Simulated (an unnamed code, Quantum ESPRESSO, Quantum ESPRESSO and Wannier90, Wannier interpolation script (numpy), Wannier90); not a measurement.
## 1 ML Fe on Ta(001), 1 substrate layers: intrinsic Hall effects

Wanted: a Wannier model of 1 ML Fe on Ta(001), 1 substrate layers with spin–orbit coupling, checked against the run, and its Hall response.

Calculated with Quantum ESPRESSO and Wannier90; PBE, plane waves, spinors with spin–orbit coupling; Wannier interpolation.

### 1. The structure

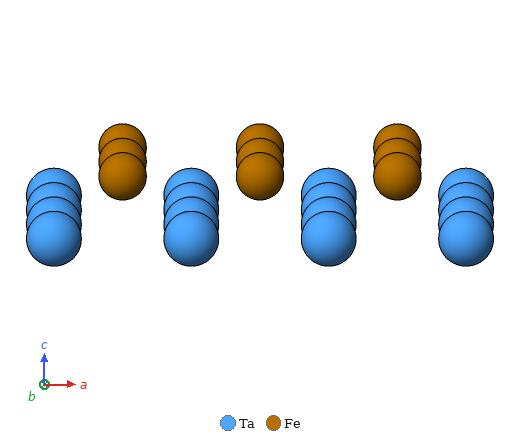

The starting structure, seen nearly edge on (tantalum blue, iron orange). 3×3×1 cells are drawn. Some periodic images of atoms are drawn too.

The cell holds 2 atoms: 1 Ta and 1 Fe. Its edges and angles: a = 3.303 Å, b = 3.303 Å, c = 15.335 Å, α = 90.0°, β = 90.0°, γ = 90.0°. pseudomorphic film on a typed substrate lattice, hard-sphere layer spacings, unrelaxed, 14 A of vacuum. Vacuum lies along c.

 

### 2. The state with spin–orbit coupling

Anomalous and spin Hall currents need spin–orbit coupling here, so the states are spinors from the start. The run fixes the density and the energy scale for the windows of the Wannier step. With the coupling on, the direction of the moments lowers the symmetry and decides which components may be finite.

Starting order: parallel moments, majority spin along (0.00, 0.00, 1.00).

scf.in

```
&control
  calculation = 'scf', prefix = 'w', outdir = './tmp', pseudo_dir = './pseudo'
/
&system
  ibrav = 0, nat = 2, ntyp = 2
  ecutwfc = 92
  occupations = 'smearing', smearing = 'fd', degauss = 0.003675
  nbnd = 55
  noncolin = .true., lspinorb = .true.
  starting_magnetization(2) = 0.262, angle1(2) = 0.0000, angle2(2) = 0.0000
/
&electrons
  conv_thr = 1e-09, mixing_beta = 0.7, mixing_mode = 'plain', electron_maxstep = 100
/
CELL_PARAMETERS angstrom
 3.30256000 0.00000000 0.00000000
 0.00000000 3.30256000 0.00000000
 0.00000000 0.00000000 15.33526000
ATOMIC_SPECIES
 Ta 1.0 Ta.upf
 Fe 1.0 Fe.upf
ATOMIC_POSITIONS crystal
 Ta 0.00000000 0.00000000 0.45646400
 Fe 0.50000000 0.50000000 0.54353600
K_POINTS automatic
 6 6 1 0 0 0
```

On the command line:

```bash
$ OMP_NUM_THREADS=1 mpirun -n 2 pw.x -nk 2 -in scf.in > scf.out
```

Log:

```text
[excerpt: banner, timings and solver notes left out]
Program PWSCF v.7.5 starts
     bravais-lattice index     =            0
     lattice parameter (alat)  =       6.2409  a.u.
     unit-cell volume          =    1128.7277 (a.u.)^3
     number of atoms/cell      =            2
     number of atomic types    =            2
     number of electrons       =        29.00
     number of Kohn-Sham states=           55
     kinetic-energy cutoff     =      92.0000  Ry
     charge density cutoff     =     368.0000  Ry
     scf convergence threshold =      1.0E-09
     mixing beta               =       0.7000
     number of iterations used =            8  plain     mixing
     Exchange-correlation= PBE
                           (   1   4   3   4   0   0   0)
     Noncollinear calculation with spin-orbit
     celldm(1)=   6.240934  celldm(2)=   0.000000  celldm(3)=   0.000000
     celldm(4)=   0.000000  celldm(5)=   0.000000  celldm(6)=   0.000000
     crystal axes: (cart. coord. in units of alat)
               a(1) = (   1.000000   0.000000   0.000000 )
               a(2) = (   0.000000   1.000000   0.000000 )
               a(3) = (   0.000000   0.000000   4.643446 )
     reciprocal axes: (cart. coord. in units 2 pi/alat)
               b(1) = (  1.000000  0.000000  0.000000 )
               b(2) = (  0.000000  1.000000  0.000000 )
               b(3) = (  0.000000  0.000000  0.215357 )
     PseudoPot. # 1 for Ta read from file:
     ./pseudo/Ta.upf
     Pseudo is Norm-conserving + core correction, Zval = 13.0
     Generated using ONCVPSP code by D. R. Hamann
     PseudoPot. # 2 for Fe read from file:
     ./pseudo/Fe.upf
     Pseudo is Norm-conserving + core correction, Zval = 16.0
     Generated using ONCVPSP code by D. R. Hamann
     atomic species   valence    mass     pseudopotential
     Ta               13.00     1.00000     Ta( 1.00)
     Fe               16.00     1.00000     Fe( 1.00)
      8 Sym. Ops. (no inversion) found
   Cartesian axes
     site n.     atom                  positions (alat units)
         1        Ta     tau(   1) = (   0.0000000   0.0000000   2.1195661  )
         2        Fe     tau(   2) = (   0.5000000   0.5000000   2.5238802  )
     number of k points=    10  Fermi-Dirac smearing, width (Ry)=  0.0037
                       cart. coord. in units 2pi/alat
        k(    1) = (   0.0000000   0.0000000   0.0000000), wk =   0.0277778
        k(    2) = (   0.0000000   0.1666667   0.0000000), wk =   0.1111111
[... cut ...]
    -1.4337  -1.3877  -0.7227  -0.2313   0.1949   0.4135   0.6279   0.7342
     0.9561   1.2243   1.4698   1.8041   2.0895   2.1504   3.8869   4.3815
     5.6648   5.8614   5.9409   6.0024   6.8831   7.1496   7.3675   7.4519
     7.9692   8.0428   8.2904   8.5311   9.3501   9.5816  10.2798
          k = 0.3333-0.5000 0.0000 ( 16774 PWs)   bands (ev):
   -88.4046 -85.6300 -68.3220 -67.9818 -55.1436 -54.8767 -53.9687 -51.9677
   -51.4903 -51.1310 -41.0811 -40.9818 -32.5520 -32.4041 -32.1973 -32.0813
    -2.9525  -2.7993  -2.7530  -2.5874  -2.5400  -2.3918  -1.7851  -1.6632
    -1.5796  -1.3761  -0.3144  -0.1569  -0.0468   0.0517   1.0119   1.1479
     1.2106   1.2426   1.6238   2.0409   2.5065   2.6433   4.3163   4.7852
     4.8396   5.6952   5.7385   5.9894   7.8385   7.9292   8.1535   8.1779
     8.3884   8.5127   8.6484   9.0838   9.2560   9.3375   9.3741
          k =-0.5000-0.5000 0.0000 ( 16772 PWs)   bands (ev):
   -88.4044 -85.6299 -68.3202 -67.9800 -55.1447 -54.8766 -53.9700 -51.9689
   -51.4900 -51.1326 -41.0884 -40.9881 -32.5767 -32.4084 -32.2032 -32.1074
    -2.9828  -2.8298  -2.8099  -2.6834  -2.6488  -2.0128  -1.6672  -1.6633
    -1.4525  -1.2409  -0.3644  -0.2426   0.1737   0.2836   1.0614   1.3896
     1.5108   2.0286   2.4018   2.4770   2.9214   3.0992   3.9069   4.4731
     4.7550   5.8669   6.1007   6.7236   7.2558   7.3349   8.3789   8.4941
     8.4971   8.5708   8.8683   8.9623   9.8991   9.9853  10.0709
     the Fermi energy is     0.0557 ev
!    total energy              =    -380.83523018 Ry
     estimated scf accuracy    <          8.1E-10 Ry
     smearing contrib. (-TS)   =      -0.00226622 Ry
     internal energy E=F+TS    =    -380.83296397 Ry
     The total energy is F=E-TS. E is the sum of the following terms:
     one-electron contribution =   -1062.52910477 Ry
     hartree contribution      =     527.14986171 Ry
     xc contribution           =     -64.77679630 Ry
     ewald contribution        =     219.32307539 Ry
     total magnetization       =    -0.00     0.00     1.62 Bohr mag/cell
     absolute magnetization    =     4.01 Bohr mag/cell
     convergence has been achieved in  47 iterations
     XML data file, charge density, pseudopotentials, collected wavefunctions
     Called by init_run:
     Called by electrons:
     Called by c_bands:
     Called by *egterg:
     Called by h_psi:
                                        0.00s GPU  (    1196 calls)
     General routines
     Parallel routines
=------------------------------------------------------------------------------=
   JOB DONE.
=------------------------------------------------------------------------------=
=------------------------------------------------------------------------------=
   JOB DONE.
=------------------------------------------------------------------------------=
```

Elapsed: 12 min, on 2 MPI ranks of Arm Neoverse V2, shared host; 24 min of CPU time.

This step gave:

```
Fermi energy           : 0.0557 eV
magnetization          : 0, 0, 1.62 μB
absolute magnetization : 4.01 μB
```

Spin moment in the sphere by atom:

| atom | x (μB) | y (μB) | z (μB) | size |
| --- | --- | --- | --- | --- |
| Ta1 | 0.00 | 0.00 | -0.65 | 0.65 |
| Fe2 | 0.00 | 0.00 | 2.65 | 2.65 |

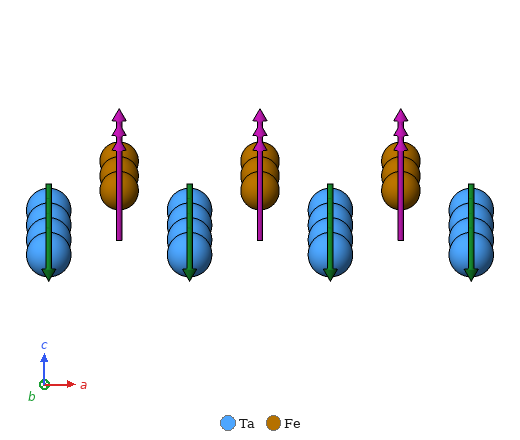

Spin moment in the sphere as arrows, the longest 2.65 μB. Each arrow also spans its atom, so small moments look longer than they are. The two directions have two colours. 3×3×1 cells are drawn. Some periodic images of atoms are drawn too.

The run ends ferrimagnetic, in the typed pattern.

### 3. Reference path

A path that lies mostly off the mesh serves as the test of the interpolation.

bands.in

```
&control
  calculation = 'bands', prefix = 'w', outdir = './tmp', pseudo_dir = './pseudo', verbosity = 'low'
/
&system
  ibrav = 0, nat = 2, ntyp = 2
  ecutwfc = 92
  occupations = 'smearing', smearing = 'fd', degauss = 0.003675
  nbnd = 55
  noncolin = .true., lspinorb = .true.
  starting_magnetization(2) = 0.262, angle1(2) = 0.0000, angle2(2) = 0.0000
/
&electrons
  conv_thr = 1e-09, mixing_beta = 0.7, mixing_mode = 'plain', electron_maxstep = 100, diago_full_acc = .true.
/
CELL_PARAMETERS angstrom
 3.30256000 0.00000000 0.00000000
 0.00000000 3.30256000 0.00000000
 0.00000000 0.00000000 15.33526000
ATOMIC_SPECIES
 Ta 1.0 Ta.upf
 Fe 1.0 Fe.upf
ATOMIC_POSITIONS crystal
 Ta 0.00000000 0.00000000 0.45646400
 Fe 0.50000000 0.50000000 0.54353600
K_POINTS crystal_b
4
 0.00000000 0.00000000 0.00000000 10
 0.00000000 0.50000000 0.00000000 10
 0.50000000 0.50000000 0.00000000 10
 0.00000000 0.00000000 0.00000000 10
```

On the command line:

```bash
$ OMP_NUM_THREADS=1 mpirun -n 2 pw.x -nk 2 -in bands.in > bands.out
```

Log:

```text
[excerpt: banner, timings and solver notes left out]
[banner, memory and clock lines left out]
     bravais-lattice index     =            0
     lattice parameter (alat)  =       6.2409  a.u.
     unit-cell volume          =    1128.7277 (a.u.)^3
     number of atoms/cell      =            2
     number of atomic types    =            2
     number of electrons       =        29.00
     number of Kohn-Sham states=           55
     kinetic-energy cutoff     =      92.0000  Ry
     charge density cutoff     =     368.0000  Ry
     Exchange-correlation= PBE
[...]
-88.4057 -85.6313 -68.3343 -67.9937 -55.1369 -54.8774 -53.9607 -51.9597
   -51.4912 -51.1213 -41.0278 -40.9367 -32.3643 -32.3578 -32.1636 -31.8942
    -5.9663  -5.6767  -3.6274  -3.2035  -2.5048  -2.2767  -2.1952  -2.1527
    -2.0057  -1.1386  -0.2836  -0.2360  -0.1363   0.0178   0.1651   0.4171
     0.7872   1.1421   1.6079   1.8314   1.9558   2.2080   3.2547   3.3528
     3.5428   3.5529   4.3325   4.3577   4.7966   4.8244   6.8943   7.0159
     7.7932   7.8073   8.9227   9.0001   9.5672   9.5925  11.0103
     XML data file, pseudopotentials, collected wavefunctions
                                        0.00s GPU  (    1136 calls)
                                        0.00s GPU  (    1136 calls)
```

Run time: 6.9 min. Hardware: 2 MPI ranks.

### 4. States on the Wannier mesh

This interface needs every point of a uniform mesh, without symmetry, and many empty states for the outer window.

nscf.in

```
&control
  calculation = 'nscf', prefix = 'w', outdir = './tmp', pseudo_dir = './pseudo', verbosity = 'low'
/
&system
  ibrav = 0, nat = 2, ntyp = 2
  ecutwfc = 92
  occupations = 'smearing', smearing = 'fd', degauss = 0.003675
  nbnd = 176
  noncolin = .true., lspinorb = .true.
  starting_magnetization(2) = 0.262, angle1(2) = 0.0000, angle2(2) = 0.0000
  nosym = .true., noinv = .true.
/
&electrons
  conv_thr = 1e-09, mixing_beta = 0.7, mixing_mode = 'plain', electron_maxstep = 100, diago_full_acc = .true.
/
CELL_PARAMETERS angstrom
 3.30256000 0.00000000 0.00000000
 0.00000000 3.30256000 0.00000000
 0.00000000 0.00000000 15.33526000
ATOMIC_SPECIES
 Ta 1.0 Ta.upf
 Fe 1.0 Fe.upf
ATOMIC_POSITIONS crystal
 Ta 0.00000000 0.00000000 0.45646400
 Fe 0.50000000 0.50000000 0.54353600
K_POINTS crystal
16
 0.0000000000 0.0000000000 0.0000000000 0.06250000
 0.0000000000 0.2500000000 0.0000000000 0.06250000
 0.0000000000 0.5000000000 0.0000000000 0.06250000
 ... (the rest of the uniform mesh)
```

On the command line:

```bash
$ OMP_NUM_THREADS=1 mpirun -n 2 pw.x -nk 2 -in nscf.in > nscf.out
```

Log:

```text
[excerpt: banner, timings and solver notes left out]
[banner, memory and clock lines left out]
     bravais-lattice index     =            0
     lattice parameter (alat)  =       6.2409  a.u.
     unit-cell volume          =    1128.7277 (a.u.)^3
     number of atoms/cell      =            2
     number of atomic types    =            2
     number of electrons       =        29.00
     number of Kohn-Sham states=          176
     kinetic-energy cutoff     =      92.0000  Ry
     charge density cutoff     =     368.0000  Ry
[...]
26.6970  26.7452  26.9617  27.1429  27.2785  27.3460  27.4456  27.4505
    27.7080  27.7400  28.4031  28.4060  28.5341  28.7618  28.7756  28.8616
    28.8980  29.0440  29.6452  29.6684  29.9190  29.9586  29.9815  30.0839
    30.9102  30.9759  31.2248  31.2617  31.5479  31.6370  31.8500  31.9239
    32.0393  32.0918  32.1427  32.1518  32.3729  32.3921  32.7784  32.9646
     the Fermi energy is     0.0595 ev
     (compare with:     0.0557 eV, computed in scf)
     XML data file, pseudopotentials, collected wavefunctions
                                        0.00s GPU  (     451 calls)
                                        0.00s GPU  (     451 calls)
```

Run time: 16 min. Hardware: 2 MPI ranks.

### 5. Overlaps, projections and spin matrices

Overlaps between neighbouring points give spreads and the position operator; the spin matrices serve the spin current.

pw2wan.in

```
&inputpp
  outdir = './tmp', prefix = 'w', seedname = 'w'
  write_mmn = .true., write_amn = .true., write_spn = .true., spn_formatted = .true.
/
```

On the command line:

```bash
$ OMP_NUM_THREADS=1 mpirun -n 2 pw2wannier90.x -in pw2wan.in > pw2wannier90.out
```

Log:

```text
[excerpt: banner, timings and solver notes left out]
[banner, memory and clock lines left out]
     Reading nscf_save data
     ./tmp/w.save/
     IMPORTANT: XC functional enforced from input :
     Exchange-correlation= PBE
                           (   1   4   3   4   0   0   0)
     Any further DFT definition will be discarded
     Please, verify this is what you really want
     Reading collected, re-writing distributed wavefunctions
      Spin CASE ( non-collinear )
  Wannier mode is: standalone
  -----------------
  *** Reading nnkp
  -----------------
[...]
0.000000    0.000000    2.119547  1  1  1    1.000000
[... cut ...]
  *** Compute  A projections
  Number of local k points =       16
  AMN calculated
  ---------------
  *** Compute  M
  ---------------
  Number of local k points =       16
  MMN calculated
  ------------------
  *** Compute  Spin
  ------------------
  Number of local k points =       16
  SPIN calculated
  *** Orbital terms are not computed
  *** SHC terms are not computed
  ----------------
  *** Write bands
  ----------------
  *** Plot info is not printed
  *** Parity info is not printed
  ------------
  *** Stop pp
  ------------
     Internal routines:
     Internal routines:
```

The job ended after 1.8 min (2 MPI ranks).

### 6. Wannier90

The subspace is chosen for smoothness across the zone with the frozen states kept; with no localisation steps the functions are the projections of the trial orbitals on that subspace.

w.win

```
num_wann = 36
num_bands = 160
exclude_bands = 1-16
dis_win_max = 31.53
dis_froz_max = 3.06
dis_num_iter = 100
dis_conv_tol = 1e-7
dis_mix_ratio = 0.8
num_iter = 0
conv_tol = 1e-6
conv_window = 4
num_print_cycles = 50
guiding_centres = true
spinors = true
spn_formatted = true
write_u_matrices = true
begin projections
f=0.000000,0.000000,0.456464:s;p;d
f=0.500000,0.500000,0.543536:s;p;d
end projections
begin unit_cell_cart
ang
 3.30256000 0.00000000 0.00000000
 0.00000000 3.30256000 0.00000000
 0.00000000 0.00000000 15.33526000
end unit_cell_cart
begin atoms_frac
Ta 0.00000000 0.00000000 0.45646400
Fe 0.50000000 0.50000000 0.54353600
end atoms_frac
mp_grid = 4 4 1
begin kpoints
 0.0000000000 0.0000000000 0.0000000000
 0.0000000000 0.2500000000 0.0000000000
 0.0000000000 0.5000000000 0.0000000000
 ... (the rest of the uniform mesh)
end kpoints
```

On the command line:

```bash
$ OMP_NUM_THREADS=1 mpirun -n 2 wannier90.x w > wannier90.out
```

Log:

```text
[excerpt: banners, tables of k-points and intermediate centres left out]
                                    SYSTEM
                                    ------
                              Lattice Vectors (Ang)
                    a_1     3.302560   0.000000   0.000000
                    a_2     0.000000   3.302560   0.000000
                    a_3     0.000000   0.000000  15.335260
                   Unit Cell Volume:     167.26019  (Ang^3)
                        Reciprocal-Space Vectors (Ang^-1)
                    b_1     1.902520   0.000000   0.000000
                    b_2     0.000000   1.902520   0.000000
                    b_3     0.000000   0.000000   0.409721
 *----------------------------------------------------------------------------*
 |   Site       Fractional Coordinate          Cartesian Coordinate (Ang)     |
 +----------------------------------------------------------------------------+
 | ta   1   0.00000   0.00000   0.45646   |    0.00000   0.00000   6.99999    |
 | fe   1   0.50000   0.50000   0.54354   |    1.65128   1.65128   8.33527    |
 *----------------------------------------------------------------------------*
                                ------------
                                K-POINT GRID
[... cut ...]
  WF centre and spread   18  (  0.000000, -0.000000,  6.952744 )     1.27407353
  WF centre and spread   19  (  1.651280,  1.651280,  8.339868 )     2.05019382
  WF centre and spread   20  (  1.651280,  1.651280,  8.325447 )     2.11766650
  WF centre and spread   21  (  1.651280,  1.651280,  8.264598 )     2.33089388
  WF centre and spread   22  (  1.651280,  1.651280,  8.239853 )     2.38179701
  WF centre and spread   23  (  1.651280,  1.651280,  8.826362 )     2.03835696
  WF centre and spread   24  (  1.651280,  1.651280,  8.758477 )     2.09298699
  WF centre and spread   25  (  1.651280,  1.651280,  8.826362 )     2.03835696
  WF centre and spread   26  (  1.651280,  1.651280,  8.758477 )     2.09298699
  WF centre and spread   27  (  1.651280,  1.651280,  8.322906 )     0.56835544
  WF centre and spread   28  (  1.651280,  1.651280,  8.333381 )     0.70382018
  WF centre and spread   29  (  1.651280,  1.651280,  8.356649 )     0.64156626
  WF centre and spread   30  (  1.651280,  1.651280,  8.351842 )     0.67929402
  WF centre and spread   31  (  1.651280,  1.651280,  8.356649 )     0.64156626
  WF centre and spread   32  (  1.651280,  1.651280,  8.351842 )     0.67929402
  WF centre and spread   33  (  1.651280,  1.651280,  8.332369 )     0.53208456
  WF centre and spread   34  (  1.651280,  1.651280,  8.330817 )     0.60662020
  WF centre and spread   35  (  1.651280,  1.651280,  8.324528 )     0.60487930
  WF centre and spread   36  (  1.651280,  1.651280,  8.332135 )     0.64806110
  Sum of centres and spreads ( 29.723040, 29.723040,276.323241 )    61.20416671
         Spreads (Ang^2)       Omega I      =    34.016327310
        ================       Omega D      =     0.065956424
                               Omega OD     =    27.121882976
    Final Spread (Ang^2)       Omega Total  =    61.204166710
 Writing checkpoint file w.chk... done
 *---------------------------------------------------------------------------*
 |                               PLOTTING                                    |
 *---------------------------------------------------------------------------*
 *===========================================================================*
 *===========================================================================*
 All done: wannier90 exiting
```

Wannier90's subspace iteration was stopped at its cap, which is common practice; the check of the interpolation is the first test of the model.

This step gave:

```yaml
gauge_invariant_spread: 34.02 Å²
diagonal_spread: 0.06596 Å²
off_diagonal_spread: 27.12 Å²
total_spread: 61.20 Å²
```

(Continued in part 2 of 3.)

[Logs and program files are shortened in this print: banners, set-up blocks, solver, clock and traceback lines can be left out without a mark of their own.]

[Logs are printed without paths, hosts, clocks, repeated set-up lines and the standing remarks that a program may print on its own settings, such as how far it seeks lower states.]

[Hosts, paths, dates, database ids (printed as entryN), source tags and the programs' standing remarks are cut or masked in the printed files.]

[Where a cell is said to come from a database of computed structures, the database is the Materials Project.]

[Lattice constants of own cells that a recipe calls measured were typed without a cited source.]
